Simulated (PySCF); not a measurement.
Run report: C$_{2}$H$_{10}$N$_{2}$Sn$_{2}$, excited-state calculation

- system: C$_{2}$H$_{10}$N$_{2}$Sn$_{2}$ (cyclo-(H2SnNMe)2)
- method: TDDFT B3LYP/def2-SVPD, vertical, gas phase, core orbitals frozen in the response (PySCF 2.14.0)

The geometry comes from this level: PBE0-D3(BJ)/def2-SVP. It belongs to a series of runs on one base structure; here: H, n=2.

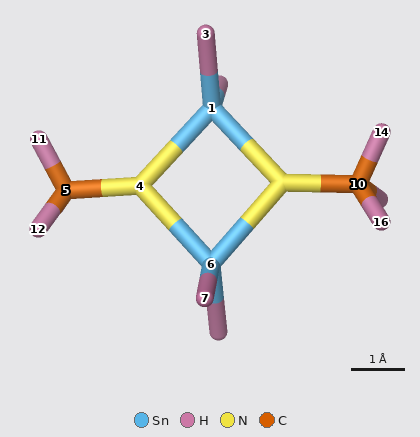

Figure 1. The structure as given in the input (stick view, seen at a tilt; atoms are numbered from 1 in the order of the input). Sticks mark near contacts. Bond lengths as drawn: C–H 1.11 Å, C–N 1.44 Å, H–Sn 1.72 to 1.73 Å and N–Sn 2.05 Å.

The input
```
{"job": {"kind": "uv", "xc": "B3LYP", "basis": "def2-SVPD", "ip": true, "nstates": 10}, "charge": 0, "multiplicity": 1}
Sn     1.361081    -0.016821     0.713535
H      2.124872     1.493126     1.065045
H      2.338875    -1.320735     1.268353
N     -0.623598    -0.152689     1.209946
C     -1.282932     0.103738     2.461703
Sn    -1.364021    -0.128790    -0.700968
H     -2.285359    -1.516742    -1.136523
H     -2.194198     1.308019    -1.183705
N      0.625137    -0.228195    -1.188069
C      1.279016    -0.041229    -2.454619
H     -0.713532    -0.314187     3.312166
H     -2.274878    -0.382290     2.504655
H     -1.446937     1.178166     2.688550
H      2.290144    -0.488265    -2.458928
H      1.400661     1.018546    -2.762885
H      0.731298    -0.545571    -3.271835
```

The first line tells a small driver script what to run in PySCF; the rest is the geometry in Å.

Launch command:
```bash
OMP_NUM_THREADS=1 python <driver script> task.json out
```

What the program printed
```
coarse grid: 61376 points
cycle   1  E = -613.2318848161  dE = -4.018e+01  |g| = 5.093e+00  |ddm| = 1.867e+01
cycle   2  E = -453.0775709829  dE =  1.602e+02  |g| = 1.584e+01  |ddm| = 3.445e+02
cycle   3  E = -619.8284887225  dE = -1.668e+02  |g| = 1.307e+00  |ddm| = 3.452e+02
cycle   4  E = -619.3723806673  dE =  4.561e-01  |g| = 1.814e+00  |ddm| = 3.607e+00
cycle   5  E = -620.2068306614  dE = -8.344e-01  |g| = 5.167e-01  |ddm| = 2.387e+00
cycle   6  E = -620.2667394798  dE = -5.991e-02  |g| = 1.403e-01  |ddm| = 6.671e-01
cycle   7  E = -620.2714255453  dE = -4.686e-03  |g| = 4.110e-02  |ddm| = 3.082e-01
cycle   8  E = -620.2719443069  dE = -5.188e-04  |g| = 6.200e-03  |ddm| = 8.905e-02
cycle   9  E = -620.2719547628  dE = -1.046e-05  |g| = 1.371e-03  |ddm| = 1.358e-02
cycle  10  E = -620.2719548352  dE = -7.241e-08  |g| = 1.416e-03  |ddm| = 3.047e-03
final grid: 126208 points
cycle  11  E = -620.2720004123  dE =  2.065e-06  |g| = 3.359e-03  |ddm| = 8.388e-03
cycle  12  E = -620.2719883988  dE =  1.201e-05  |g| = 7.914e-03  |ddm| = 1.109e-02
cycle  13  E = -620.2720030539  dE = -1.466e-05  |g| = 6.303e-05  |ddm| = 7.786e-03
cycle  14  E = -620.2720030552  dE = -1.266e-09  |g| = 7.844e-06  |ddm| = 1.279e-04
cycle  15  E = -620.2720030552  dE = -3.865e-12  |g| = 7.815e-06  |ddm| = 1.990e-05
```

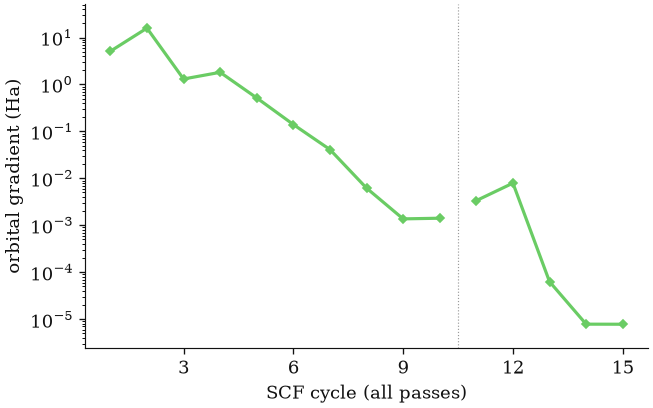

Figure 2. Convergence of the self-consistent field: orbital gradient against the SCF cycle. The dotted line marks the change from a coarse to the final integration grid. The first 10 cycles use a coarse grid, the final grid takes over at cycle 11, and the field converges after 15 cycles in all.

```
converged SCF energy = -620.2720030552

Static polarisability (au): isotropic 122.681, principal 103.120 126.192 138.732

Singlet excitations
state   eV       nm        f      main configurations
  1   3.4480    359.6   0.00141   H->L 0.99
  2   3.8296    323.8   0.00088   H-1->L 0.97
  3   4.3020    288.2   0.00051   H->L+1 0.97
  4   4.7651    260.2   0.00448   H->L+2 0.95
  5   4.8379    256.3   0.06485   H-1->L+1 0.98
  6   4.8563    255.3   0.00040   H->L+3 0.84, H-1->L+2 0.12
  7   5.0225    246.9   0.00285   H->L+4 0.98
  8   5.2478    236.3   0.00001   H-1->L+2 0.85, H->L+3 0.13
  9   5.4321    228.2   0.00031   H-1->L+3 0.86
 10   5.4425    227.8   0.00053   H-1->L+4 0.91

Triplet excitations (Tamm-Dancoff, eV): 3.2379 3.5898 4.1621 4.4021
Vertical ionisation energy (delta-SCF) = 7.4521 eV
Vertical electron affinity (delta-SCF) = -0.2230 eV
```

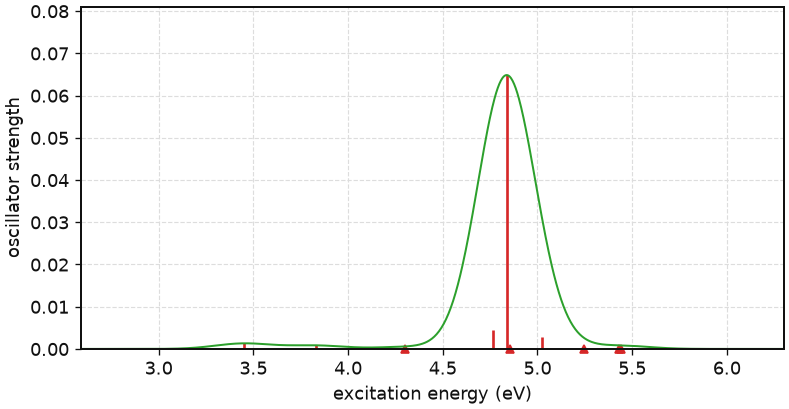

Figure 3. Computed excitations as sticks (degenerate states added up, dark ones marked on the axis), with a Gaussian envelope of 0.35 eV full width at half maximum, scaled to the tallest. Of the 10 states the lowest lies at 3.45 eV (f = 0.001); the strongest line is at 4.84 eV, or 256 nm (f = 0.065).

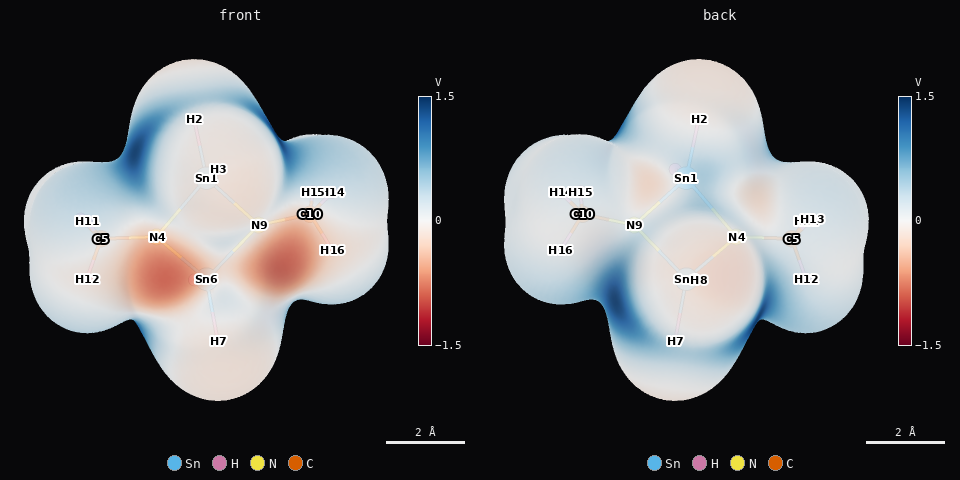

Figure 4. The electrostatic potential painted on the density surface at 0.001 e/bohr³, seen at a tilt and from behind; red is negative and blue positive. Its dipole moment is 0.36 D.

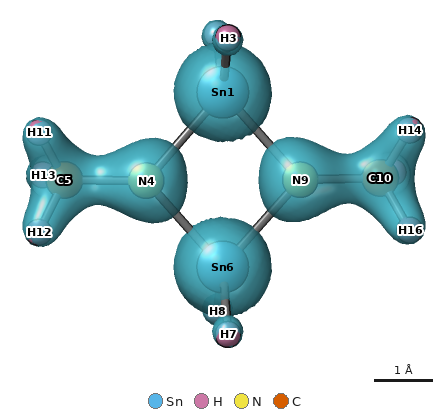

Figure 5. Isosurface of the electron density at 1 e/Å³ (cyan), seen face on. At this value the surface falls into eight separate pieces. It is pinched off along the Sn–N (2.05 Å) and Sn–H (1.72 Å) contacts. On the grid the lowest density along these lines, outside the cores, is 1.8 e/Å³ (C–N, 1.44 Å), 0.71 e/Å³ (Sn–N, 2.05 Å), 1.8 e/Å³ (C–H, 1.11 Å) and 0.72 e/Å³ (Sn–H, 1.72 Å).

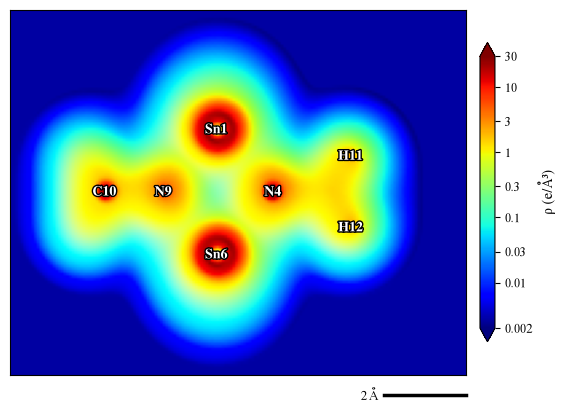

Figure 6. Total electron density on the plane of atoms Sn1, N4 and Sn6. Atoms in the plane: Sn, N, C and H. C–N (1.44 Å): ρ at the midpoint is about 1.9 e/Å³. Sn–N (2.05 Å): ρ is about 0.71 e/Å³ halfway.

Results in brief

| quantity | value |
| --- | --- |
| outcome | converged |
| total energy | −620.272003 hartree |
| HOMO | −5.70 eV |
| LUMO | −1.27 eV |
| dipole moment | 0.36 D |
| mean polarisability | 122.68 a.u. |
| vertical ionisation energy | 7.45 eV |
| vertical electron affinity | −0.22 eV |
| lowest singlet excitation | 3.45 eV |
| hardware | 1 CPU thread, shared host |
| wall time | 3.4 min |
| peak memory | 1.2 GiB |

Notes

Spin–orbit coupling is left out, which matters for the heavy atoms.

Hardware used: one thread of Arm Neoverse V1. The machine was shared with other jobs.
